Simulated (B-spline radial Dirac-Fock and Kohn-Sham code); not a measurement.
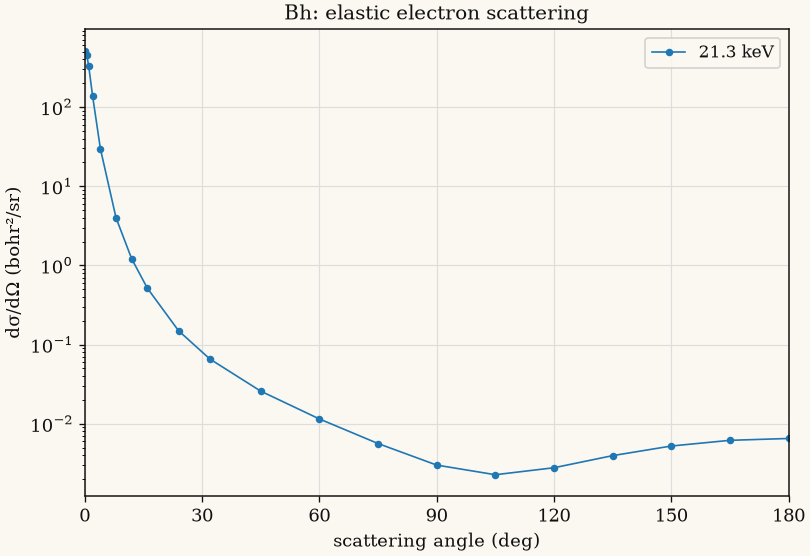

Differential cross section for elastic electron scattering against angle at 21.3 keV, computed at the marked angles. System: the bohrium atom. Computed with a B-spline radial code: Dirac partial waves in the static Dirac–Fock field with Furness–McCarthy exchange, no polarisation or absorption.

Q: Where are the minima at 21.3 keV?

A: Near 105° (0.0023 bohr²/sr), to the spacing of the grid.

Q: By what factor does the cross section at 21.3 keV drop from 0° to 180°?

A: From 515 to 0.0065 bohr²/sr, a factor of 79000.

Q: What does this calculation give for the integrated and first transport cross sections at 21.3 keV, and for the share scattered backwards?

A: 2.67 and 0.0814 bohr²; 0.81 % goes into the backward hemisphere.
